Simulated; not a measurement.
# 1T-TiTe₂ bilayer: how its atoms lie

1T-TiTe₂ bilayer; a = 3.694 Å in the plane. This is the relaxed structure, by PBE with D4 dispersion.

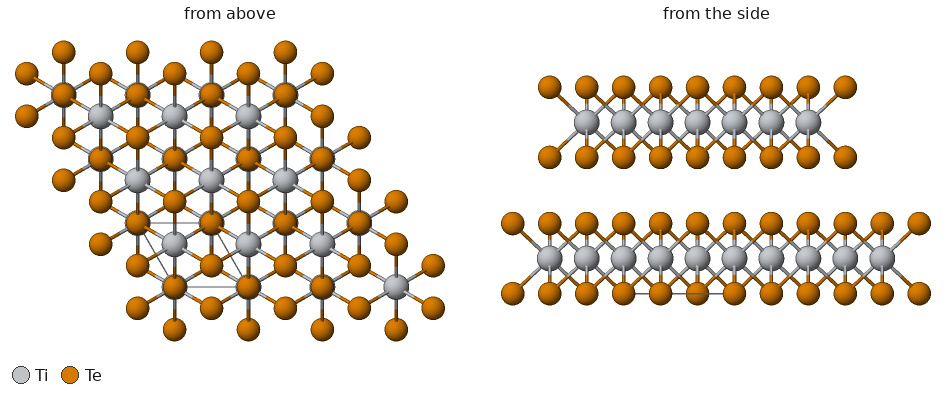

Two layers lie on one another. The gap between them, from the highest nuclei of one to the lowest of the next, measures 3.31 Å, and no bonds cross it. The closest atoms on its two sides are 3.93 Å apart. Around each Ti lie six Te, at the corners of a distorted octahedron, 2.76 Å away. Seen from above, the upper and lower neighbours of Ti show at different places, turned by about 60°, which tells the octahedron from a prism.

Run time: 78 s on 4 threads of Arm Neoverse V1, shared host (cell relaxation, PBE-D4, TiTe2, 6 atoms, k-mesh 12×12×1, cutoff 420 eV).
